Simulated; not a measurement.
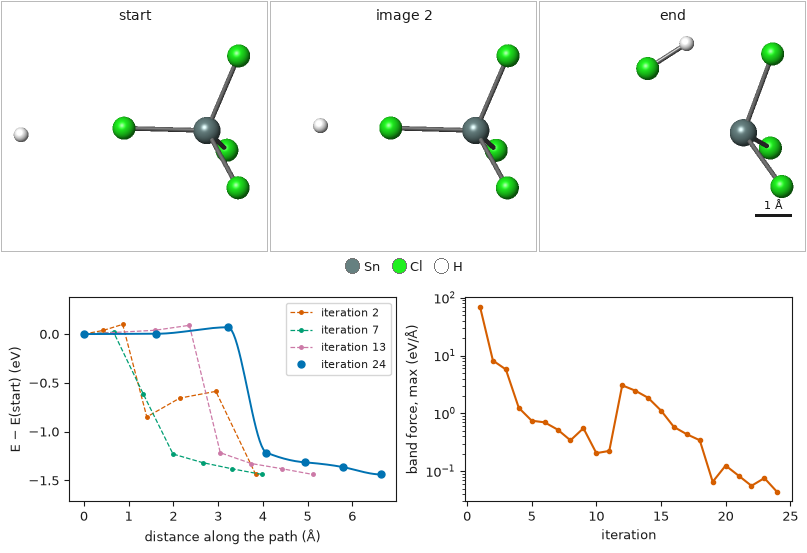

A nudged-elastic-band calculation for SnHCl4 (multiplicity 2), made up at the start of SnCl$_{4}$ and H. Images are numbered from 0 (start) to 6 (end). The plot follows the band through its iterations. A ball-and-stick model, seen at a tilt.

These are results of UKS B3LYP-D4/def2-SVP, not measurements. Set-up: 5 movable images; climbing image; force threshold 0.05 eV/Å; iteration limit 60; starting path through a guess of the saddle point.

Question: How did the profile develop, and is the result final?

Answer: The result is final at these settings. The band converged in 24 iterations. The largest component of the band force went from 70 to 0.043 eV/Å. The climbing image converged on the top of the path. Its vibrational analysis gives one imaginary mode (593i cm⁻¹), as a transition state must have. The first iteration put the highest image at 9.91 eV. Forward barrier 0.07 eV, backward barrier 1.51 eV, with image 2 at the top; the reaction energy is −1.44 eV.

Limits of the set-up: the start holds two separate molecules, 2.9 Å apart at their closest, whose relative position is a soft coordinate.

Cost: 5.6 min on 4 threads of Arm Neoverse V2, with other jobs on the host, peak memory 0.43 GiB.
